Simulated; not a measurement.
AlSiH5O: geometry relaxation

The run: geometry relaxation of AlSiH5O. Method and program: RKS PBE/def2-SVP.

The input holds or restrains some coordinates. It belongs to a series of runs on one base structure; here: pulled along the bonds that form and break, towards end A. Figures and captions count atoms from 1; the log counts them from 0 in places.

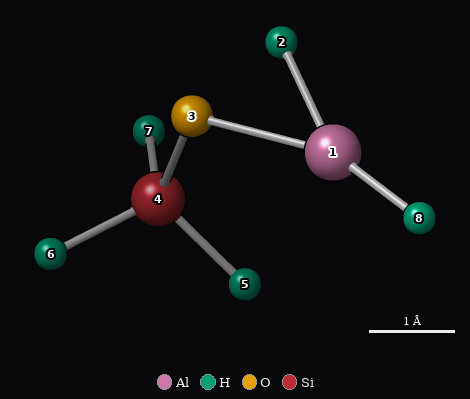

*The input geometry (ball-and-stick view, seen at a tilt; atoms are numbered from 1 in the order of the input). Sticks mark near contacts.*

Bond lengths as drawn: Al–H 1.56 to 1.76 Å, Al–O 1.98 Å, H–Si 1.46 Å and O–Si 1.68 Å.

Input
```yaml
crystal:
  periodic: [false, false, false]
  atoms:
    - { symbol: Al, position_ang: [0.0, 0.0, 0.0] }
    - { symbol: H, position_ang: [1.0658, 0.0, 1.4006] }
    - { symbol: O, position_ang: [1.9504, 0.0, 0.3409] }
    - { symbol: Si, position_ang: [2.7963, -1.376, -0.1211] }
    - { symbol: H, position_ang: [1.8688, -2.3514, -0.6867] }
    - { symbol: H, position_ang: [3.7971, -1.0195, -1.1226] }
    - { symbol: H, position_ang: [3.4593, -1.9546, 1.0439] }
    - { symbol: H, position_ang: [-1.351, 0.0, -0.78] }
basis:
  gaussian: { orbitals: def2-SVP }
hamiltonian:
  xc: pbe
relax:
  f_tol: 0.15
  max_steps: 25
  restrain:
    - { distance: [1, 2], at: 2.21, k: 30.0 }
    - { distance: [0, 1], at: 1.56, k: 30.0 }
    - { distance: [0, 2], at: 1.78, k: 30.0 }
```

Machine: 1 thread of Intel Xeon @ 2.50GHz (Skylake/Cascade Lake), 32 GiB of memory available, shared host.

Launch command:
```bash
dft run input.yaml --threads 1 --pin off --max-ram 2048MiB --backend cpu --events-out ev --progress --plain --runs-dir out
```

The program's output
```
The last accepted step is kept in [file] (removed where the run ends without a failure and the disk answers)
Engine: dft, x86_64-unknown-linux-gnu
Functional definition: PBE
  parameter kappa = 0.804
  parameter beta = 0.06672455060314922
  exchange = pbe_x(kappa = kappa, mu = beta*pi^2/3)
  correlation = pbe_c(beta = beta)
822 factors; their error is unknown
mean field evaluation 1: about -16576.4317 eV, gradient 6.1e1 eV
mean field evaluation 2: about -16434.8869 eV, gradient 2.0e2 eV
mean field evaluation 4: about -16583.4035 eV, gradient 1.5e1 eV
mean field evaluation 8: about -16584.4243 eV, gradient 2.5e-1 eV
mean field evaluation 16: about -16584.3703 eV, gradient 1.2e-4 eV
mean field -16584.37029599 eV, -609.4643670877 hartree, gradient 1.9e-5 eV, S^2 0.000000; 0 other end points of the search recorded, 0 dependent functions left out
the calculation of the forces begins
reference -16584.37033778 eV, -609.4643686233 hartree; 20, 20 occupied and 55, 55 virtual orbitals, 822 factors
relax step   1: F+E_penalty+E_count = -16584.37029599 eV  Δ(F+E_penalty+E_count) = +0.000e0 eV  max|allowed force component| = 2.776e0 eV/Å  E_restraint = 11.52357352 eV  max|allowed force component, restraints' pulls added| = 2.182e1 eV/Å  Δτ_max = 0.0000 Å  (26 SCF iters, accepted)
  distance H 1 - O 2 = 1.3804 Å
  distance Al 0 - H 1 = 1.7600 Å
  distance Al 0 - O 2 = 1.9800 Å
these checks for a lower state are left out or cut short: starts, cluster_reference, orbital_swaps, neighbouring_geometries, increment
822 factors; their error is unknown
mean field -16585.37809263 eV, -609.5014029310 hartree, gradient 6.5e-6 eV, S^2 0.000000; 0 other end points of the search recorded, 0 dependent functions left out
the calculation of the forces begins
reference -16585.37813486 eV, -609.5014044830 hartree; 20, 20 occupied and 55, 55 virtual orbitals, 822 factors
relax step   2: F+E_penalty+E_count = -16585.37809263 eV  Δ(F+E_penalty+E_count) = -1.008e0 eV  max|allowed force component| = 2.147e0 eV/Å  E_restraint = 4.17626521 eV  max|allowed force component, restraints' pulls added| = 1.363e1 eV/Å  Δτ_max = 0.1949 Å  (34 SCF iters, accepted)
  distance H 1 - O 2 = 1.7142 Å
  distance Al 0 - H 1 = 1.6654 Å
  distance Al 0 - O 2 = 1.9268 Å
these checks for a lower state are left out or cut short: starts, cluster_reference, orbital_swaps, neighbouring_geometries, increment
822 factors; their error is unknown
mean field evaluation 32: about -16586.3154 eV, gradient 3.2e-4 eV
mean field -16586.31540998 eV, -609.5358487085 hartree, gradient 2.6e-5 eV, S^2 0.000000; 0 other end points of the search recorded, 0 dependent functions left out
the calculation of the forces begins
reference -16586.31545236 eV, -609.5358502660 hartree; 20, 20 occupied and 55, 55 virtual orbitals, 822 factors
relax step   3: F+E_penalty+E_count = -16586.31540998 eV  Δ(F+E_penalty+E_count) = -9.373e-1 eV  max|allowed force component| = 1.805e0 eV/Å  E_restraint = 0.60700535 eV  max|allowed force component, restraints' pulls added| = 5.747e0 eV/Å  Δτ_max = 0.1949 Å  (32 SCF iters, accepted)
  distance H 1 - O 2 = 2.0347 Å
  distance Al 0 - H 1 = 1.6217 Å
  distance Al 0 - O 2 = 1.8570 Å
these checks for a lower state are left out or cut short: starts, cluster_reference, orbital_swaps, neighbouring_geometries, increment
822 factors; their error is unknown
mean field -16587.27627296 eV, -609.5711597716 hartree, gradient 2.0e-5 eV, S^2 0.000000; 0 other end points of the search recorded, 0 dependent functions left out
the calculation of the forces begins
reference -16587.27631510 eV, -609.5711613201 hartree; 20, 20 occupied and 55, 55 virtual orbitals, 822 factors
relax step   4: F+E_penalty+E_count = -16587.27627296 eV  Δ(F+E_penalty+E_count) = -9.609e-1 eV  max|allowed force component| = 1.249e0 eV/Å  E_restraint = 0.05215220 eV  max|allowed force component, restraints' pulls added| = 1.087e0 eV/Å  Δτ_max = 0.1956 Å  (32 SCF iters, accepted)
  distance H 1 - O 2 = 2.2662 Å
  distance Al 0 - H 1 = 1.5747 Å
  distance Al 0 - O 2 = 1.7701 Å
these checks for a lower state are left out or cut short: starts, cluster_reference, orbital_swaps, neighbouring_geometries, increment
822 factors; their error is unknown
mean field -16587.42431560 eV, -609.5766002383 hartree, gradient 2.0e-5 eV, S^2 0.000000; 0 other end points of the search recorded, 0 dependent functions left out
the calculation of the forces begins
reference -16587.42435819 eV, -609.5766018033 hartree; 20, 20 occupied and 55, 55 virtual orbitals, 822 factors
relax step   5: F+E_penalty+E_count = -16587.42431560 eV  Δ(F+E_penalty+E_count) = -1.480e-1 eV  max|allowed force component| = 1.186e0 eV/Å  E_restraint = 0.06609412 eV  max|allowed force component, restraints' pulls added| = 4.829e-1 eV/Å  Δτ_max = 0.1999 Å  (30 SCF iters, accepted)
  distance H 1 - O 2 = 2.2707 Å
  distance Al 0 - H 1 = 1.5566 Å
  distance Al 0 - O 2 = 1.7534 Å
these checks for a lower state are left out or cut short: starts, cluster_reference, orbital_swaps, neighbouring_geometries, increment
822 factors; their error is unknown
mean field -16587.55174303 eV, -609.5812831100 hartree, gradient 2.0e-5 eV, S^2 0.000000; 0 other end points of the search recorded, 0 dependent functions left out
the calculation of the forces begins
reference -16587.55178592 eV, -609.5812846862 hartree; 20, 20 occupied and 55, 55 virtual orbitals, 822 factors
relax step   6: F+E_penalty+E_count = -16587.55174303 eV  Δ(F+E_penalty+E_count) = -1.274e-1 eV  max|allowed force component| = 1.483e0 eV/Å  E_restraint = 0.14429723 eV  max|allowed force component, restraints' pulls added| = 1.265e0 eV/Å  Δτ_max = 0.1995 Å  (30 SCF iters, accepted)
  distance H 1 - O 2 = 2.3046 Å
  distance Al 0 - H 1 = 1.5468 Å
  distance Al 0 - O 2 = 1.7578 Å
these checks for a lower state are left out or cut short: starts, cluster_reference, orbital_swaps, neighbouring_geometries, increment
822 factors; their error is unknown
mean field evaluation 64: about -16587.5829 eV, gradient 1.7e-5 eV
mean field -16587.58289841 eV, -609.5824280490 hartree, gradient 1.7e-5 eV, S^2 0.000000; 0 other end points of the search recorded, 0 dependent functions left out
the calculation of the forces begins
reference -16587.58294107 eV, -609.5824296167 hartree; 20, 20 occupied and 55, 55 virtual orbitals, 822 factors
relax step   7: F+E_penalty+E_count = -16587.58289841 eV  Δ(F+E_penalty+E_count) = -3.116e-2 eV  max|allowed force component| = 1.279e0 eV/Å  E_restraint = 0.09088383 eV  max|allowed force component, restraints' pulls added| = 3.222e-1 eV/Å  Δτ_max = 0.1999 Å  (25 SCF iters, accepted)
  distance H 1 - O 2 = 2.2783 Å
  distance Al 0 - H 1 = 1.5481 Å
  distance Al 0 - O 2 = 1.7445 Å
these checks for a lower state are left out or cut short: starts, cluster_reference, orbital_swaps, neighbouring_geometries, increment
822 factors; their error is unknown
mean field -16587.61526949 eV, -609.5836176644 hartree, gradient 2.1e-5 eV, S^2 0.000000; 0 other end points of the search recorded, 0 dependent functions left out
the calculation of the forces begins
reference -16587.61531163 eV, -609.5836192129 hartree; 20, 20 occupied and 55, 55 virtual orbitals, 822 factors
relax step   8: F+E_penalty+E_count = -16587.61526949 eV  Δ(F+E_penalty+E_count) = -3.237e-2 eV  max|allowed force component| = 1.186e0 eV/Å  E_restraint = 0.08179712 eV  max|allowed force component, restraints' pulls added| = 1.721e-1 eV/Å  Δτ_max = 0.2000 Å  (30 SCF iters, accepted)
  distance H 1 - O 2 = 2.2724 Å
  distance Al 0 - H 1 = 1.5490 Å
  distance Al 0 - O 2 = 1.7420 Å
these checks for a lower state are left out or cut short: starts, cluster_reference, orbital_swaps, neighbouring_geometries, increment
822 factors; their error is unknown
mean field -16587.62858760 eV, -609.5841070958 hartree, gradient 1.4e-5 eV, S^2 0.000000; 0 other end points of the search recorded, 0 dependent functions left out
the calculation of the forces begins
reference -16587.62862972 eV, -609.5841086436 hartree; 20, 20 occupied and 55, 55 virtual orbitals, 822 factors
relax step   9: F+E_penalty+E_count = -16587.62858760 eV  Δ(F+E_penalty+E_count) = -1.332e-2 eV  max|allowed force component| = 1.089e0 eV/Å  E_restraint = 0.07302624 eV  max|allowed force component, restraints' pulls added| = 6.359e-2 eV/Å  Δτ_max = 0.1886 Å  (25 SCF iters, accepted)
  distance H 1 - O 2 = 2.2667 Å
  distance Al 0 - H 1 = 1.5489 Å
  distance Al 0 - O 2 = 1.7409 Å
822 factors; their error is unknown
mean field evaluation 96: about -16587.6286 eV, gradient 2.0e-4 eV
```

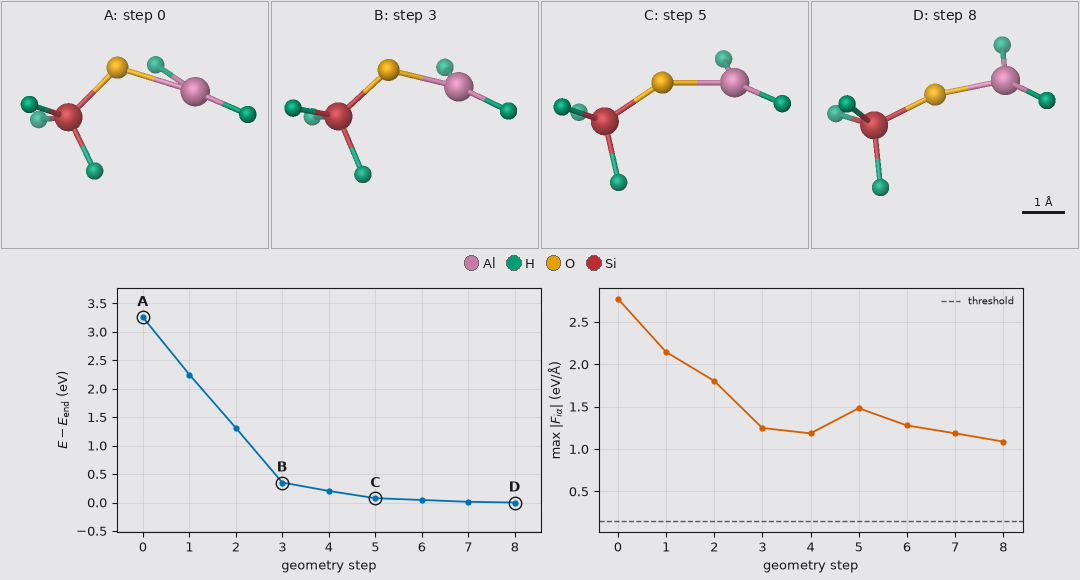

*Frames of the restrained relaxation (ball-and-stick view, seen at a tilt) above the curves, on which the letters mark them (the first geometry is step 0 here and step 1 in the log).*

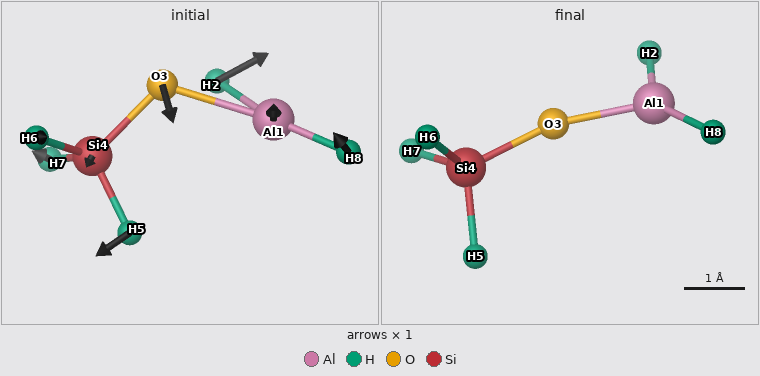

*Before (left) and after (right) the restrained relaxation, at one scale (ball-and-stick view, seen at a tilt). The black arrows give the displacements, at true length.*

The largest move after the best rigid fit is that of H2, 1.02 Å. Largest moves by element: H 1.02 Å, O 0.69 Å, Al 0.35 Å, Si 0.22 Å. Distances before and after: Al1–O3 1.980 → 1.741 Å, Al1–H2 1.760 → 1.549 Å, Si4–H5 1.460 → 1.509 Å, Al1–H8 1.560 → 1.592 Å. Among the angles that change: H2–Al1–O3 42.8° → 86.9°, Al1–O3–Si4 116.7° → 157.0°, O3–Al1–H8 159.9° → 130.3°. The energy falls by 3.258 eV in 8 geometry steps. Largest force component: 2.8 eV/Å at the start, 1.1 eV/Å at the end. (Atoms are counted from 1 in the order of the input.)

```
mean field -16587.62858760 eV, -609.5841070958 hartree, gradient 1.4e-5 eV, S^2 0.000000; 1 other end points of the search recorded, 0 dependent functions left out
the calculation of the forces begins
reference -16587.62862972 eV, -609.5841086436 hartree; 20, 20 occupied and 55, 55 virtual orbitals, 822 factors
Total energy: -16587.62862972 eV, -609.5841086436 hartree
Atom 0 at     0.047901     0.167779     0.307377 Å, force     1.029797    -0.436021     0.339259 eV/Å
Atom 1 at     0.273024     0.476418     1.808424 Å, force    -1.044603     0.774946     0.784417 eV/Å
Atom 2 at     1.598028    -0.624064     0.334914 Å, force    -0.038906    -0.302101    -1.088612 eV/Å
Atom 3 at     2.859674    -1.547337    -0.241425 Å, force     0.039051    -0.022927    -0.013161 eV/Å
Atom 4 at     2.360875    -2.824445    -0.871421 Å, force     0.006033    -0.010340    -0.010696 eV/Å
Atom 5 at     3.663249    -0.799559    -1.276720 Å, force    -0.009271     0.003676     0.004060 eV/Å
Atom 6 at     3.774068    -1.907517     0.899029 Å, force    -0.003340     0.000989    -0.014298 eV/Å
Atom 7 at    -0.990119     0.357225    -0.885179 Å, force     0.021238    -0.008223    -0.000970 eV/Å
Dipole moment:    -0.260259     0.088619    -0.160139 e Å
```

Trajectory as extended XYZ (Å, eV, eV/Å), 9 frames, from step=1 to step=9
```
8
Properties=species:S:1:pos:R:3:forces:R:3 step=1 energy=-16584.37030
Al    0.0000    0.0000    0.0000    1.3554   0.2787   2.7761
H     1.0658    0.0000    1.4006   -1.4082  -0.0501   0.4885
O     1.9504    0.0000    0.3409   -0.3097   0.6074  -1.6805
Si    2.7963   -1.3760   -0.1211    0.5515   0.2868   0.1777
H     1.8688   -2.3514   -0.6867   -0.6025  -0.7326  -0.4203
H     3.7971   -1.0195   -1.1226    0.5413   0.0345  -0.6486
H     3.4593   -1.9546    1.0439    0.3465  -0.3825   0.6165
H    -1.3510    0.0000   -0.7800   -0.4744  -0.0421  -1.3094
8
Properties=species:S:1:pos:R:3:forces:R:3 step=2 energy=-16585.37809
Al    0.0715    0.0050    0.0703    1.9333   0.2332   1.7981
H     0.9057    0.0028    1.5117   -2.1471   0.0227   0.8846
O     1.9945    0.0256    0.1878   -1.1265   0.2208  -1.8723
Si    2.8149   -1.3899   -0.1323    0.0751   0.8337  -0.2013
H     1.8624   -2.3623   -0.6926   -0.3985  -0.7403  -0.3000
H     3.8090   -1.0232   -1.1357    0.7634  -0.2520  -0.6628
H     3.4641   -1.9584    1.0540    0.2560  -0.2879   0.5765
H    -1.3354   -0.0010   -0.7883    0.6443  -0.0302  -0.2228
8
Properties=species:S:1:pos:R:3:forces:R:3 step=3 energy=-16586.31541
Al    0.1585    0.0106    0.1171    1.5207   0.1835   0.8961
H     0.7490   -0.0047    1.6274   -1.8050  -0.0088   0.6965
O     2.0133    0.0470    0.0340   -1.7734   0.4513  -1.1959
Si    2.8194   -1.3827   -0.1447    0.2128   0.3830  -0.4683
H     1.8583   -2.3772   -0.6958   -0.2035  -0.5742  -0.1496
H     3.8282   -1.0344   -1.1487    0.7719  -0.3886  -0.5292
H     3.4642   -1.9589    1.0627    0.0550  -0.0615   0.3901
H    -1.3041   -0.0013   -0.7771    1.2215   0.0153   0.3602
8
Properties=species:S:1:pos:R:3:forces:R:3 step=4 energy=-16587.27627
Al    0.1777    0.0122    0.2281    1.0642   0.2105   0.3266
H     0.5973   -0.0430    1.7448   -1.2487  -0.0474   0.8292
O     1.9172    0.0768   -0.0935   -0.3953  -0.1459  -0.9886
Si    2.8055   -1.3278   -0.2179    0.2103  -0.2052  -0.3007
H     1.8880   -2.4422   -0.7012    0.0795   0.0138  -0.0844
H     3.9232   -1.1238   -1.2040    0.0092  -0.0977   0.0085
H     3.3899   -1.8727    1.0646   -0.0366   0.2516   0.0572
H    -1.1121    0.0190   -0.7459    0.3174   0.0202   0.1523
8
Properties=species:S:1:pos:R:3:forces:R:3 step=5 energy=-16587.42432
Al    0.1250    0.0904    0.2687    1.1381  -0.1057   0.2019
H     0.5138    0.0352    1.7749   -1.1547   0.1855   1.0312
O     1.8399   -0.0554   -0.0662   -0.2000  -0.2058  -1.1859
Si    2.8300   -1.3836   -0.2589    0.0991  -0.0538  -0.0080
H     2.0311   -2.5662   -0.7655    0.0322   0.0179  -0.0827
H     3.9589   -1.1137   -1.2179   -0.0382   0.0260   0.0013
H     3.4162   -1.8215    1.0586    0.0401   0.0649   0.0238
H    -1.1281    0.1132   -0.7187    0.0833   0.0709   0.0184
8
Properties=species:S:1:pos:R:3:forces:R:3 step=6 energy=-16587.55174
Al    0.0653    0.1256    0.3042    1.4826  -0.2768  -0.0282
H     0.4365    0.1656    1.8052   -1.0331   0.3505   1.0822
O     1.7534   -0.2158   -0.0472   -0.2836  -0.3926  -1.0295
Si    2.8604   -1.4534   -0.2654   -0.1208   0.2380  -0.1094
H     2.1762   -2.6762   -0.8469    0.0685   0.0348   0.0979
H     3.9583   -1.0672   -1.2286   -0.0616   0.0440   0.0814
H     3.4886   -1.8092    1.0611   -0.0152  -0.0477  -0.0727
H    -1.1520    0.2292   -0.7074   -0.0367   0.0498  -0.0217
8
Properties=species:S:1:pos:R:3:forces:R:3 step=7 energy=-16587.58290
Al    0.0351    0.1458    0.3043    1.2790  -0.3141   0.1232
H     0.3678    0.2459    1.8130   -1.0669   0.4996   1.0145
O     1.6832   -0.3706    0.0579   -0.1452  -0.3358  -1.1061
Si    2.8722   -1.4946   -0.2646   -0.0301   0.1336  -0.0095
H     2.2727   -2.7659   -0.8207    0.0300   0.0134   0.0084
H     3.8768   -0.9757   -1.2647   -0.0473   0.0091   0.0313
H     3.6045   -1.8294    1.0107    0.0022  -0.0188  -0.0401
H    -1.1256    0.3430   -0.7609   -0.0218   0.0130  -0.0217
8
Properties=species:S:1:pos:R:3:forces:R:3 step=8 energy=-16587.61527
Al    0.0282    0.1659    0.3043    1.1864  -0.4160   0.2474
H     0.3005    0.3360    1.8197   -1.0544   0.6386   0.9031
O     1.6265   -0.5162    0.1829   -0.1097  -0.2619  -1.0959
Si    2.8752   -1.5269   -0.2551   -0.0072   0.0235  -0.0091
H     2.3447   -2.8212   -0.8238    0.0180  -0.0006  -0.0021
H     3.7720   -0.8971   -1.2924   -0.0264   0.0168   0.0178
H     3.7086   -1.8483    0.9591   -0.0049   0.0015  -0.0328
H    -1.0690    0.4061   -0.8198   -0.0017  -0.0019  -0.0283
8
Properties=species:S:1:pos:R:3:forces:R:3 step=9 energy=-16587.62859
Al    0.0479    0.1678    0.3074    1.0298  -0.4360   0.3393
H     0.2730    0.4764    1.8084   -1.0446   0.7749   0.7844
O     1.5980   -0.6241    0.3349   -0.0389  -0.3021  -1.0886
Si    2.8597   -1.5473   -0.2414    0.0391  -0.0229  -0.0132
H     2.3609   -2.8244   -0.8714    0.0060  -0.0103  -0.0107
H     3.6632   -0.7996   -1.2767   -0.0093   0.0037   0.0041
H     3.7741   -1.9075    0.8990   -0.0033   0.0010  -0.0143
H    -0.9901    0.3572   -0.8852    0.0212  -0.0082  -0.0010
```

Results in brief

- outcome: converged under the restraints of the input
- total energy: −16587.6286 eV
- mean-field energy: −16587.6286 eV
- largest force (length of the vector) at the end, held atoms and coordinates included: 1.519 eV/Å
- wall time: 22 s
- peak memory: 0.15 GiB
